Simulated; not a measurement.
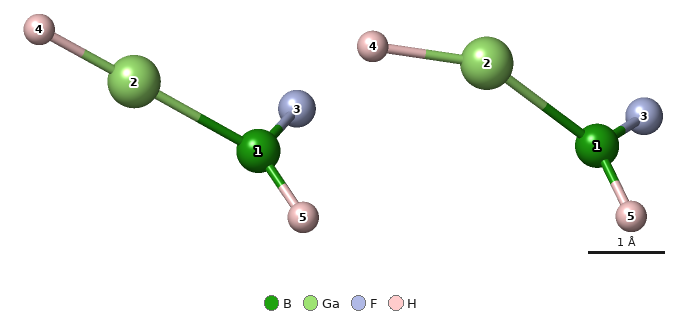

Two geometries of GaBH2F (multiplicity 2), drawn at one scale. One is the start of a relaxation, the other its converged end. A ball-and-stick model, seen from a free direction.

Level of theory: UKS PBE-D4/def2-SVP. (force threshold 0.03 eV/Å; at most 250 steps)

Which one is relaxed?

The right one is the relaxed one. Over 17 accepted moves (19 points after the start) the energy falls by 5.92 kcal/mol. Largest force component: 3.4 eV/Å at the start, 0.021 eV/Å at the end. The line search rejected the trial steps at points 10, 17 of the run, counted from 0. The forces were under the threshold at step 6 (counted from 0), but the run went on from there. The largest move after the best rigid fit is that of Ga2, 0.32 Å. Largest moves by element: Ga 0.32 Å, H 0.24 Å, B 0.16 Å, F 0.14 Å. Among the contacts that change: B1–F3 1.440 → 1.340 Å, B1–H5 1.150 → 1.226 Å, Ga2–H4 1.530 → 1.585 Å, B1–Ga2 2.005 → 2.052 Å. Among the angles between lasting bonds that change: B1–Ga2–H4 179.4° → 150.8°, Ga2–B1–H5 131.6° → 116.4°, Ga2–B1–F3 113.0° → 123.4°.

Run time: a run of the calculation behind this (5 atoms in its input) took 28 s of wall time on 2 threads of Arm Neoverse V1. Command: `dft run in.yaml --threads 2 --pin off --events-out ev --progress --plain --max-ram 4352MiB`. The host was shared, and the program was a development build.
